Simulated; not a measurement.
# Cd/AlN/TiB₂, plane by plane

A film of AlN between Cd and TiB₂, with empty space beyond the electrodes. The picture shows the structure after relaxing the atoms with PBE.

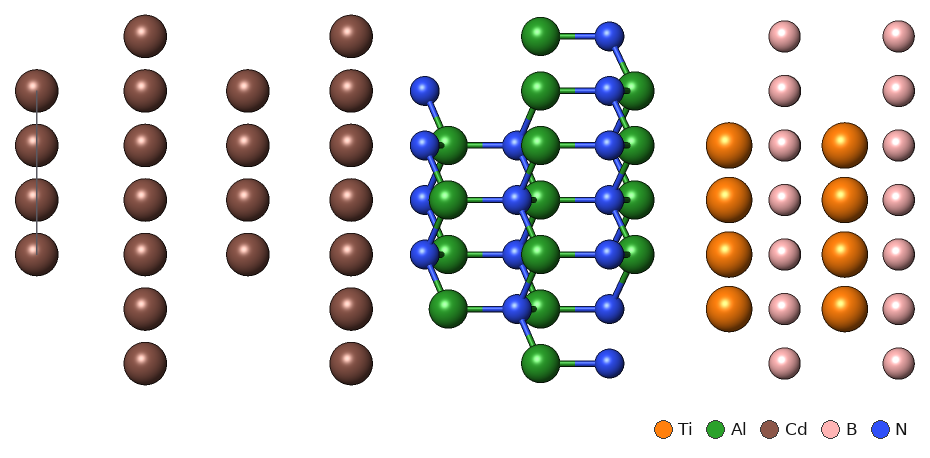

AlN has the zinc-blende structure here. Left to right the picture shows four planes of Cd, six planes that each hold Al or N, and four planes of TiB₂. From its first to its last plane the AlN film measures 5.84 Å. Next to it the electrodes' nearest planes stand 2.05 Å away on the left and 2.62 Å on the right. To share one net in the plane, the materials are stretched (+) or compressed (−) along the interface: AlN by −2.6 %.

| plane | atoms | distance to the next (Å) |
| --- | --- | --- |
| 1 | 1 Cd | 3.02 |
| 2 | 1 Cd | 2.85 |
| 3 | 1 Cd | 2.87 |
| 4 | 1 Cd | 2.05 |
| 5 | 1 N | 0.65 |
| 6 | 1 Al | 1.91 |
| 7 | 1 N | 0.65 |
| 8 | 1 Al | 1.91 |
| 9 | 1 N | 0.71 |
| 10 | 1 Al | 2.62 |
| 11 | 1 Ti | 1.55 |
| 12 | 2 B | 1.67 |
| 13 | 1 Ti | 1.50 |
| 14 | 2 B |  |

Run time: 51 s on 4 threads of Arm Neoverse V2, shared host (relaxation of atoms, PBE, Ti2Al3Cd4B4N3, 16 atoms, k-mesh 8×8×1, cutoff 420 eV).
